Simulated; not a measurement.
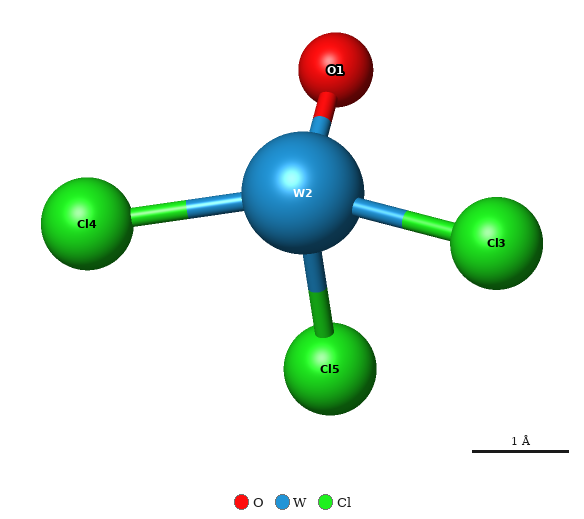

Figure 1. The starting structure (ball-and-stick view, seen at a tilt; atoms are numbered from 1 in the order of the input). Sticks mark near contacts. Bond lengths as drawn: Cl–W 2.29 Å and O–W 1.67 Å.

Run report: WCl3O, geometry relaxation (part 1 of 2)

The run: geometry relaxation of WCl3O, multiplicity 2. Method and program: PBE0/def2-SVP, UKS, core potentials def2-SVP.

Figures and captions count atoms from 1; the log counts them from 0 in places.

The input
```yaml
crystal:
  periodic: [false, false, false]
  atoms:
    - {symbol: O, position_ang: [-0.010050, -1.747150, 0.186510]}
    - {symbol: W, position_ang: [-0.000510, -0.089070, 0.009510]}
    - {symbol: Cl, position_ang: [1.915280, 0.567920, 1.072290]}
    - {symbol: Cl, position_ang: [-1.910010, 0.350500, -1.170330]}
    - {symbol: Cl, position_ang: [-1.123900, 0.668360, 1.852270]}
basis:
  gaussian: {orbitals: def2-SVP}
magnetization: {spin_polarized: true, initial_magnetization: 1}
hamiltonian: {xc: pbe0}
relax: {}
```

Machine: 8 threads of Arm Neoverse V2, 24 GiB of memory available, shared host.

Command:
```bash
dft run molecule.yaml --threads 8 --pin off --max-ram 17400MiB --events-out events.jsonl --progress --plain --runs-dir runs
```

Output
```
The last accepted step is kept in runs//last_step.txt (removed where the run ends without a failure and the disk answers)
Functional definition: PBE0
  name "PBE0"
  parameter a = 0.25
  parameter kappa = 0.804
  parameter beta = 0.06672455060314922
  exchange = (1 - a)*pbe_x(kappa = kappa, mu = beta*pi^2/3) + a*exact_x
  correlation = pbe_c(beta = beta)
1001 factors; integrals over basis functions are off by at most 1.9e-4 eV
mean field evaluation 1: about -41409.0846 eV, gradient 4.4e1 eV
mean field evaluation 2: about -41283.4993 eV, gradient 1.7e2 eV
mean field evaluation 4: about -41416.6373 eV, gradient 6.3e0 eV
mean field evaluation 8: about -41416.9101 eV, gradient 6.3e-1 eV
mean field evaluation 16: about -41416.9130 eV, gradient 2.7e-3 eV
mean field evaluation 32: about -41416.8181 eV, gradient 1.1e0 eV
mean field -41416.91295795 eV, -1522.0434778129 hartree, gradient 1.8e-5 eV, S^2 0.756599; 2 other end points of the search recorded, 0 dependent functions left out
the calculation of the forces begins
reference -41416.91300216 eV, -1522.0434794374 hartree; 37, 36 occupied and 63, 64 virtual orbitals, 1001 factors
relax step   1: F+E_penalty+E_count = -41416.91295795 eV  Δ(F+E_penalty+E_count) = +0.000e0 eV  max|allowed force component| = 1.599e0 eV/Å  Δτ_max = 0.0000 Å  (68 SCF iters, accepted)
these checks for a lower state are left out or cut short: starts, cluster_reference, orbital_swaps, neighbouring_geometries, increment
1001 factors; integrals over basis functions are off by at most 2.0e-4 eV
mean field -41417.31984387 eV, -1522.0584305944 hartree, gradient 8.1e-6 eV, S^2 0.756155; 0 other end points of the search recorded, 0 dependent functions left out
[... from here on the field's lines of each further geometry are left out, up to the last ...]
relax step   2: F+E_penalty+E_count = -41417.31984387 eV  Δ(F+E_penalty+E_count) = -4.069e-1 eV  max|allowed force component| = 8.624e-1 eV/Å  Δτ_max = 0.1949 Å  (65 SCF iters, accepted)
relax step   3: F+E_penalty+E_count = -41417.56017661 eV  Δ(F+E_penalty+E_count) = -2.403e-1 eV  max|allowed force component| = 8.023e-1 eV/Å  Δτ_max = 0.2000 Å  (67 SCF iters, accepted)
relax step   4: F+E_penalty+E_count = -41417.65700031 eV  Δ(F+E_penalty+E_count) = -9.682e-2 eV  max|allowed force component| = 3.559e-1 eV/Å  Δτ_max = 0.1950 Å  (50 SCF iters, accepted)
relax step   5: F+E_penalty+E_count = -41417.61931478 eV  Δ(F+E_penalty+E_count) = +3.769e-2 eV  max|allowed force component| = 8.538e-1 eV/Å  Δτ_max = 0.1707 Å  (112 SCF iters, rejected (line search))
relax step   6: F+E_penalty+E_count = -41417.68888869 eV  Δ(F+E_penalty+E_count) = -3.189e-2 eV  max|allowed force component| = 1.577e-1 eV/Å  Δτ_max = 0.0694 Å  (50 SCF iters, accepted)
relax step   7: F+E_penalty+E_count = -41417.68979334 eV  Δ(F+E_penalty+E_count) = -9.047e-4 eV  max|allowed force component| = 5.828e-2 eV/Å  Δτ_max = 0.0120 Å  (51 SCF iters, accepted)
relax step   8: F+E_penalty+E_count = -41417.68984636 eV  Δ(F+E_penalty+E_count) = -5.301e-5 eV  max|allowed force component| = 2.135e-2 eV/Å  Δτ_max = 0.0026 Å  (53 SCF iters, accepted)
relax step   9: F+E_penalty+E_count = -41417.68985525 eV  Δ(F+E_penalty+E_count) = -8.891e-6 eV  max|allowed force component| = 2.280e-3 eV/Å  Δτ_max = 0.0012 Å  (44 SCF iters, accepted)
relax step  10: F+E_penalty+E_count = -41417.68985785 eV  Δ(F+E_penalty+E_count) = -2.603e-6 eV  max|allowed force component| = 4.146e-3 eV/Å  Δτ_max = 0.0007 Å  (41 SCF iters, accepted)
relax step  11: F+E_penalty+E_count = -41417.68987185 eV  Δ(F+E_penalty+E_count) = -1.400e-5 eV  max|allowed force component| = 2.018e-2 eV/Å  Δτ_max = 0.0041 Å  (52 SCF iters, accepted)
relax step  12: F+E_penalty+E_count = -41417.68814219 eV  Δ(F+E_penalty+E_count) = +1.730e-3 eV  max|allowed force component| = 2.973e-1 eV/Å  Δτ_max = 0.0883 Å  (52 SCF iters, rejected (line search))
relax step  13: F+E_penalty+E_count = -41417.68990379 eV  Δ(F+E_penalty+E_count) = -3.194e-5 eV  max|allowed force component| = 3.629e-2 eV/Å  Δτ_max = 0.0066 Å  (53 SCF iters, accepted)
relax step  14: F+E_penalty+E_count = -41417.68996506 eV  Δ(F+E_penalty+E_count) = -6.127e-5 eV  max|allowed force component| = 5.601e-2 eV/Å  Δτ_max = 0.0077 Å  (53 SCF iters, accepted)
relax step  15: F+E_penalty+E_count = -41417.69008402 eV  Δ(F+E_penalty+E_count) = -1.190e-4 eV  max|allowed force component| = 8.199e-2 eV/Å  Δτ_max = 0.0108 Å  (50 SCF iters, accepted)
relax step  16: F+E_penalty+E_count = -41417.69029402 eV  Δ(F+E_penalty+E_count) = -2.100e-4 eV  max|allowed force component| = 1.132e-1 eV/Å  Δτ_max = 0.0142 Å  (52 SCF iters, accepted)
relax step  17: F+E_penalty+E_count = -41417.69061000 eV  Δ(F+E_penalty+E_count) = -3.160e-4 eV  max|allowed force component| = 1.434e-1 eV/Å  Δτ_max = 0.0163 Å  (56 SCF iters, accepted)
relax step  18: F+E_penalty+E_count = -41417.69102927 eV  Δ(F+E_penalty+E_count) = -4.193e-4 eV  max|allowed force component| = 1.600e-1 eV/Å  Δτ_max = 0.0143 Å  (58 SCF iters, accepted)
relax step  19: F+E_penalty+E_count = -41417.69155400 eV  Δ(F+E_penalty+E_count) = -5.247e-4 eV  max|allowed force component| = 1.597e-1 eV/Å  Δτ_max = 0.0103 Å  (51 SCF iters, accepted)
relax step  20: F+E_penalty+E_count = -41417.69214755 eV  Δ(F+E_penalty+E_count) = -5.936e-4 eV  max|allowed force component| = 1.561e-1 eV/Å  Δτ_max = 0.0100 Å  (52 SCF iters, accepted)
relax step  21: F+E_penalty+E_count = -41417.63144503 eV  Δ(F+E_penalty+E_count) = +6.070e-2 eV  max|allowed force component| = 1.186e0 eV/Å  Δτ_max = 0.1951 Å  (56 SCF iters, rejected (line search))
relax step  22: F+E_penalty+E_count = -41417.68961174 eV  Δ(F+E_penalty+E_count) = +2.536e-3 eV  max|allowed force component| = 3.090e-1 eV/Å  Δτ_max = 0.0569 Å  (53 SCF iters, rejected (line search))
relax step  23: F+E_penalty+E_count = -41417.69494662 eV  Δ(F+E_penalty+E_count) = -2.799e-3 eV  max|allowed force component| = 5.595e-2 eV/Å  Δτ_max = 0.0273 Å  (68 SCF iters, accepted)
relax step  24: F+E_penalty+E_count = -41417.69486957 eV  Δ(F+E_penalty+E_count) = +7.705e-5 eV  max|allowed force component| = 6.876e-2 eV/Å  Δτ_max = 0.0115 Å  (53 SCF iters, rejected (line search))
relax step  25: F+E_penalty+E_count = -41417.69543057 eV  Δ(F+E_penalty+E_count) = -4.840e-4 eV  max|allowed force component| = 3.282e-2 eV/Å  Δτ_max = 0.0056 Å  (52 SCF iters, accepted)
relax step  26: F+E_penalty+E_count = -41417.69740124 eV  Δ(F+E_penalty+E_count) = -1.971e-3 eV  max|allowed force component| = 3.883e-2 eV/Å  Δτ_max = 0.0434 Å  (53 SCF iters, accepted)
relax step  27: F+E_penalty+E_count = -41417.69623183 eV  Δ(F+E_penalty+E_count) = +1.169e-3 eV  max|allowed force component| = 1.388e-1 eV/Å  Δτ_max = 0.0226 Å  (56 SCF iters, rejected (line search))
relax step  28: F+E_penalty+E_count = -41417.69742089 eV  Δ(F+E_penalty+E_count) = -1.965e-5 eV  max|allowed force component| = 3.925e-2 eV/Å  Δτ_max = 0.0113 Å  (51 SCF iters, accepted)
relax step  29: F+E_penalty+E_count = -41417.69740131 eV  Δ(F+E_penalty+E_count) = +1.957e-5 eV  max|allowed force component| = 4.369e-2 eV/Å  Δτ_max = 0.0081 Å  (51 SCF iters, rejected (line search))
relax step  30: F+E_penalty+E_count = -41417.69752516 eV  Δ(F+E_penalty+E_count) = -1.043e-4 eV  max|allowed force component| = 1.602e-2 eV/Å  Δτ_max = 0.0039 Å  (53 SCF iters, accepted)
the calculation of the forces begins
reference -41417.69757194 eV, -1522.0723118450 hartree; 37, 36 occupied and 63, 64 virtual orbitals, 1001 factors
relax step  31: F+E_penalty+E_count = -41417.69752594 eV  Δ(F+E_penalty+E_count) = -7.804e-7 eV  max|allowed force component| = 4.027e-3 eV/Å  Δτ_max = 0.0008 Å  (43 SCF iters, accepted)
1001 factors; integrals over basis functions are off by at most 1.9e-4 eV
mean field evaluation 320: about -41417.3755 eV, gradient 2.7e0 eV
```

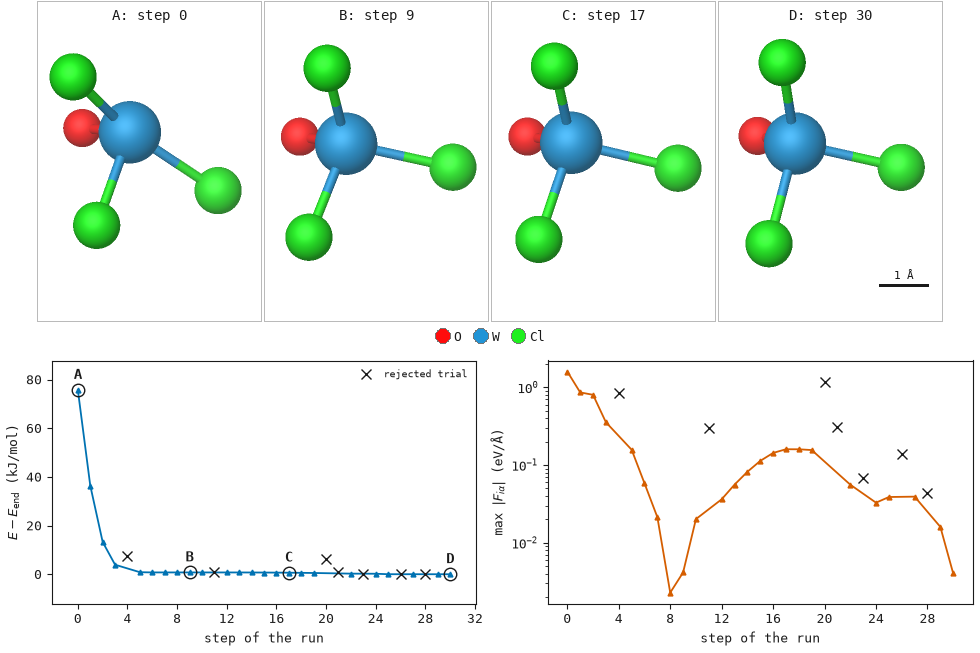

Figure 2. Frames of the relaxation (ball-and-stick view, seen at a tilt) above the curves, on which the letters mark them (the first geometry is step 0 here and step 1 in the log).

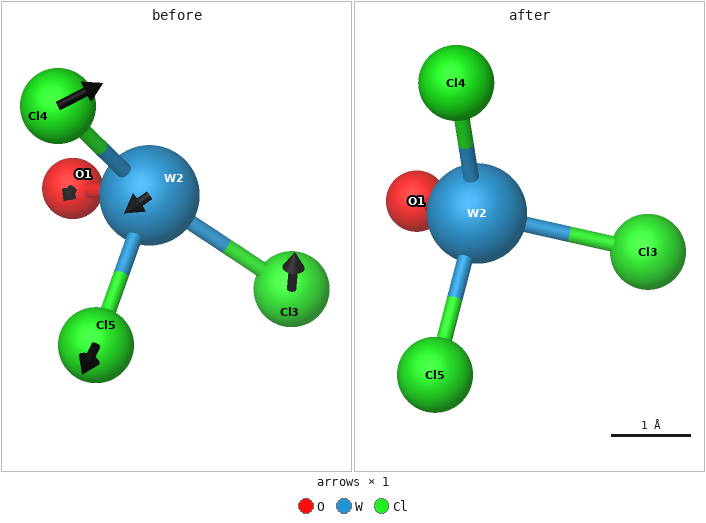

Figure 3. Before (left) and after (right) the relaxation, at one scale (ball-and-stick view, seen at a tilt). The black arrows give the displacements, at true length. After 30 geometry steps the energy has fallen by 75.7 kJ/mol. Largest force component: 1.6 eV/Å at the start, 0.004 eV/Å at the end. The line search rejected the trial steps at points 4, 11, 20, 21, 23, 26, 28 (counted from 0) and went back. The largest move after the best rigid fit is that of Cl4, 0.65 Å. By element the largest moves are Cl 0.65 Å, W 0.40 Å, O 0.22 Å. Distances before and after: O1–W2 1.668 → 1.677 Å, W2–Cl3 2.287 → 2.278 Å. Among the angles that change: Cl3–W2–Cl4 152.1° → 113.2°, Cl4–W2–Cl5 86.7° → 113.2°, O1–W2–Cl4 103.9° → 118.1°. (Atoms are counted from 1 in the order of the input.)

```
mean field -41417.69752594 eV, -1522.0723101546 hartree, gradient 9.7e-6 eV, S^2 0.755257; 3 other end points of the search recorded, 0 dependent functions left out
the calculation of the forces begins
reference -41417.69757194 eV, -1522.0723118450 hartree; 37, 36 occupied and 63, 64 virtual orbitals, 1001 factors
Total energy: -41417.69757194 eV, -1522.0723118450 hartree
Atom 0 at    -0.052351    -1.871901     0.371936 Å, force    -0.000187     0.004027     0.000627 eV/Å
Atom 1 at    -0.277964    -0.213029     0.269933 Å, force    -0.002736     0.000525    -0.001500 eV/Å
Atom 2 at     1.757171     0.760710     0.583408 Å, force     0.000273    -0.000939     0.000026 eV/Å
Atom 3 at    -1.397885     0.608978    -1.533172 Å, force     0.001694    -0.001832     0.002241 eV/Å
Atom 4 at    -1.158161     0.465802     2.258146 Å, force     0.000956    -0.001780    -0.001394 eV/Å
Dipole moment:    -0.121674     0.101817    -0.194950 e Å
```

Trajectory as extended XYZ (Å, eV, eV/Å), 31 frames, from step=1 to step=31
```
5
Properties=species:S:1:pos:R:3:forces:R:3 step=1 energy=-41416.91296
O    -0.0100   -1.7471    0.1865    0.0863   0.0444  -0.1515
W    -0.0005   -0.0891    0.0095   -0.9018  -0.6314   1.5990
Cl    1.9153    0.5679    1.0723    0.7165   0.4486  -0.5247
Cl   -1.9100    0.3505   -1.1703    0.0717   0.4120  -0.9027
Cl   -1.1239    0.6684    1.8523    0.0273  -0.2736  -0.0200
5
Properties=species:S:1:pos:R:3:forces:R:3 step=2 energy=-41417.31984
O    -0.0110   -1.8049    0.1938   -0.2244   0.4512   0.3390
W    -0.0949   -0.1319    0.1746    0.2254  -0.2547  -0.3598
Cl    1.9967    0.6361    0.9175   -0.7034  -0.0044  -0.5984
Cl   -1.8205    0.4191   -1.3204    0.8624   0.0846   0.3195
Cl   -1.1995    0.6321    1.9847   -0.1600  -0.2766   0.2997
5
Properties=species:S:1:pos:R:3:forces:R:3 step=3 energy=-41417.56018
O    -0.0516   -1.8222    0.2697   -0.1726  -0.8023   0.3688
W    -0.1348   -0.1640    0.2441    0.3217   0.6779  -0.6241
Cl    1.9441    0.6950    0.7338   -0.2430   0.1228  -0.2122
Cl   -1.6412    0.4937   -1.3677    0.2957   0.1480   0.0989
Cl   -1.2457    0.5481    2.0703   -0.2019  -0.1464   0.3685
5
Properties=species:S:1:pos:R:3:forces:R:3 step=4 energy=-41417.65700
O    -0.1472   -1.8657    0.4339    0.1323   0.3172  -0.2626
W    -0.1261   -0.1972    0.2313   -0.1515  -0.1639   0.2844
Cl    1.9196    0.8005    0.5978   -0.3558  -0.1521  -0.1521
Cl   -1.5190    0.6054   -1.4211    0.3165  -0.1152   0.2426
Cl   -1.2565    0.4076    2.1082    0.0586   0.1141  -0.1124
5
Properties=species:S:1:pos:R:3:forces:R:3 step=5 energy=-41417.61932 accepted=F
O    -0.0997   -1.9065    0.3543   -0.1986  -0.2604   0.3908
W    -0.1955   -0.2330    0.3535    0.4409   0.4828  -0.8538
Cl    1.8319    0.8065    0.4520   -0.0743  -0.0333   0.1833
Cl   -1.3495    0.6245   -1.4168   -0.1128  -0.0304   0.1594
Cl   -1.3163    0.4591    2.2072   -0.0551  -0.1586   0.1203
```

Time and hardware: the run behind this (5 atoms in its input) needed 50 s of wall time on 8 threads of Arm Neoverse V2. The machine was shared, so the time is rough. The program was a development build.
